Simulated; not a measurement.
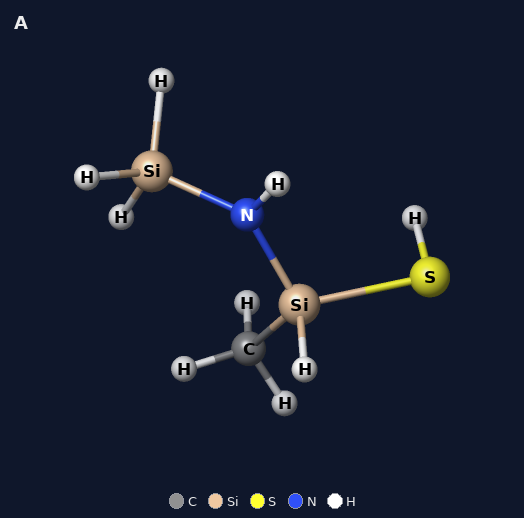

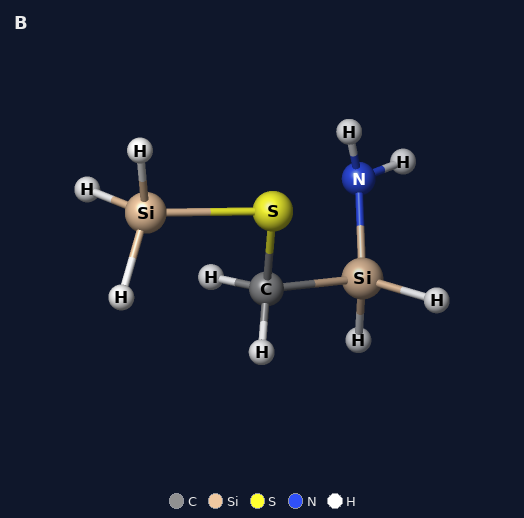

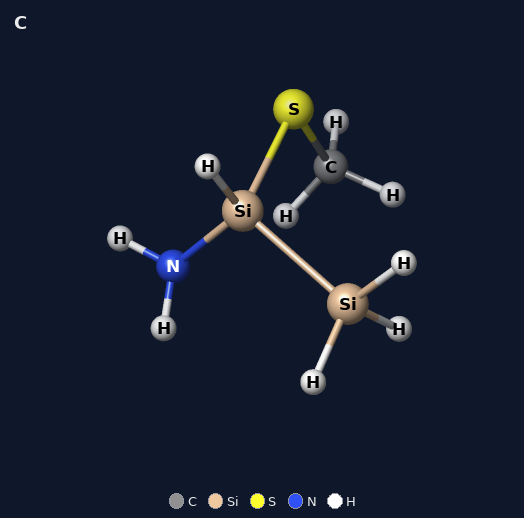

3 stationary structures of one formula. Geometries: PBE-D4/def2-SVP. Electronic energies: PBE-D4/def2-SVP, without zero-point energy. No frequency run is at hand to confirm each as a minimum. Each is one conformer, not always the lowest.

Question: Which structure is the most stable?

Answer: A is lowest; C lies 21.8 kcal/mol above it, B lies 28.3 kcal/mol above it. A is `C[Si@@H](S)N[SiH3]`, B is `N[SiH2]CS[SiH3]`, C is `CS[Si@@H](N)[SiH3]`.

Cost: 3 timed runs behind this (inputs of 14 atoms) took 25 to 43 s of wall time each, on 2 threads of AMD EPYC 7R13. The hosts were shared, and the program was a development build.
